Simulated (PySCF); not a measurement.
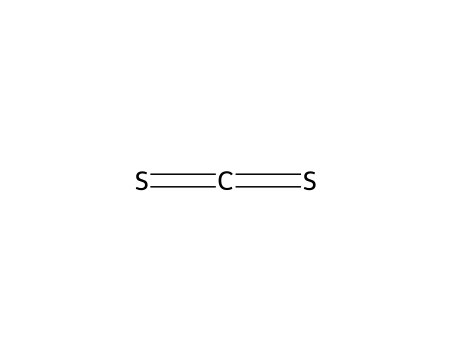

The picture comes from a calculation with PySCF.

Skeletal drawing of a molecule.

Give its SMILES.

Answer. S=C=S

Give the formula, hydrogens included.

Answer. CS2.

An optimisation with PBE0-D3(BJ)/def2-SVP gave a structure of which point group?

Answer. D∞h.

Timing: the PBE0-D3(BJ)/def2-SVP geometry optimisation behind this (3 atoms in its input) took 1.5 s (wall time) on one thread of AMD EPYC 9R45, with a peak memory of 0.26 GiB. The host was shared with other jobs, which can slow a run.
